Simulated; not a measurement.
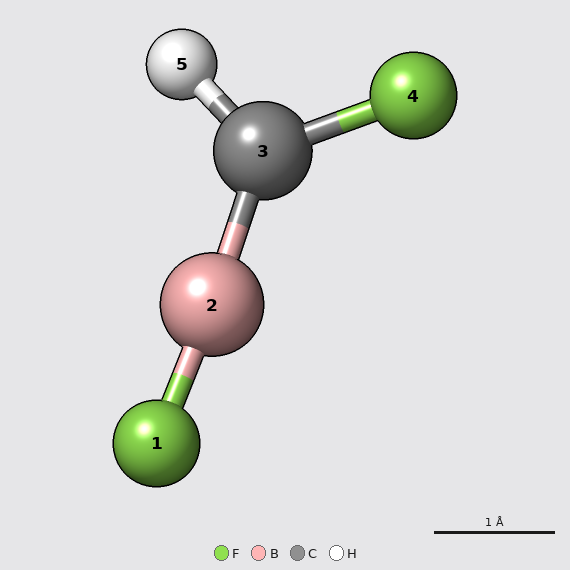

Orthographic view with a scale bar. Computed geometry: PBE0-D4/def2-TZVP optimisation. No frequency run is at hand to confirm it as a minimum.

Reconstruct the coordinates (Å) as seen: x to the right, y up, z towards the viewer, origin at the mean of the atomic positions.

```xyz
5
CHBF2
F   -0.74  -1.94   0.46
B   -0.28  -0.78   0.19
C    0.15   0.51  -0.14
F    1.41   0.97   0.06
H   -0.53   1.23  -0.58
```

Cost: the PBE0-D4/def2-TZVP run behind this (5 atoms in its input) took 13 s on 2 threads of Intel Xeon Platinum 8488C. The host was shared with other jobs. The program was a development build.
